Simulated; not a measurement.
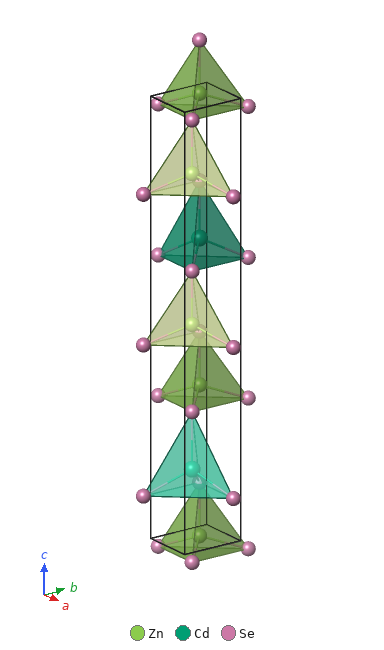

Drawn in the polyhedral manner and seen slightly off an axis. The edges of the conventional unit cell are marked. Some atoms of the next cells are drawn as well.

Zn2CdSe3, space group P6_3mc (No. 186), a = 4.148 Å, b = 4.148 Å, c = 20.570 Å, α = 90.00°, β = 90.00°, γ = 120.00°. Starting structure: a structure type filled with these elements by a generator (whether the compound takes this form wasn't checked). Earlier steps of the study, as a rule a relaxation of our own, may have changed the cell and positions, so they can lie some per cent off the listed ones. It was run through an electronic-structure code as a DFT input.

This one geometry was computed with an electronic-structure code (DFT, plane waves, PAW) at three levels of theory: PBE, r2SCAN and PBEsol.

Which level gives the highest pressure at this volume, and what does that say about its equilibrium volume?

Answer. Highest: PBE (0.0 GPa), which points to the largest equilibrium volume. Lowest, with the smallest volume: PBEsol (-2.9 GPa). Levels within 0.5 GPa of each other can't be told apart.

How does the band gap change with the level of theory?

Answer. PBEsol: a gap of 0.62 eV, direct; PBE: a gap of 0.73 eV, direct; r2SCAN: a gap of 1.26 eV, direct.

Collect the results in a table.

Answer.
| level | cutoff (eV) | k-mesh of the run's cell | gap (eV) | pressure (GPa) |
| --- | --- | --- | --- | --- |
| PBE | 420 | 6×6×2 | 0.73 | 0.0 |
| r2SCAN | 500 | 6×6×2 | 1.26 | -1.9 |
| PBEsol | 420 | 6×6×2 | 0.62 | -2.9 |

Gaps are taken on the k-mesh, the band path or extra points of each run.

Wall time of the runs with 12 atoms in the input: PBEsol single point, 68 s; PBE single point, 68 s; r2SCAN single point, 1.7 min. They ran on 4 threads of Intel Xeon Platinum 8375C (Ice Lake). Launch command: `dft run input.yaml --threads 4 --pin off --max-ram 8192MiB --backend cpu --events-out ev --progress --plain --runs-dir out`. The times give a sense of scale, and aren't a controlled comparison. The hosts were shared with other jobs. The program was a development build.
